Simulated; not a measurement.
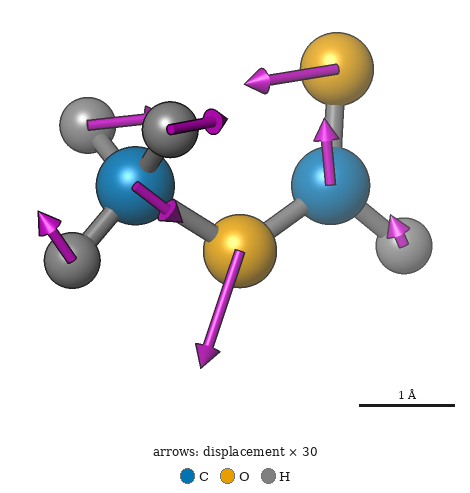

A relaxation of C2H4O2. The starting structure is drawn; purple arrows show the displacements, magnified 30 times. The two geometries are superimposed by the best rigid fit.

Style: ball-and-stick. Shown at a tilt.

The calculation used RKS PBE0-D4/def2-TZVP. (force threshold 0.005 eV/Å; at most 200 steps)

Describe the change and its energy.

Over 5 geometry steps the energy falls by 8.61 kJ/mol. Largest force component: 2.7 eV/Å at the start, 0.0011 eV/Å at the end. The atom that moves furthest after the best rigid fit is an O atom (0.044 Å). By element the largest moves are O 0.044 Å, H 0.030 Å, C 0.024 Å. Near-neighbour distances that change, for instance: C–O 1.283 → 1.330 Å, C–O 1.226 → 1.196 Å, C–O 1.444 → 1.427 Å, C–H 1.094 → 1.100 Å. Bond angles that change, for instance: C–O–C 119.0° → 115.2°, O–C–H 112.0° → 109.2°, O–C–H 122.8° → 125.0°.

Cost: a run of the PBE0-D4/def2-TZVP relaxation behind this (8 atoms in its input) took 9 s (wall time) on 4 threads of Arm Neoverse V1. Launch command: `dft run in.yaml --threads 4 --pin off --events-out ev --progress --plain --max-ram 9574MiB`. The host was shared, and the program was a development build.
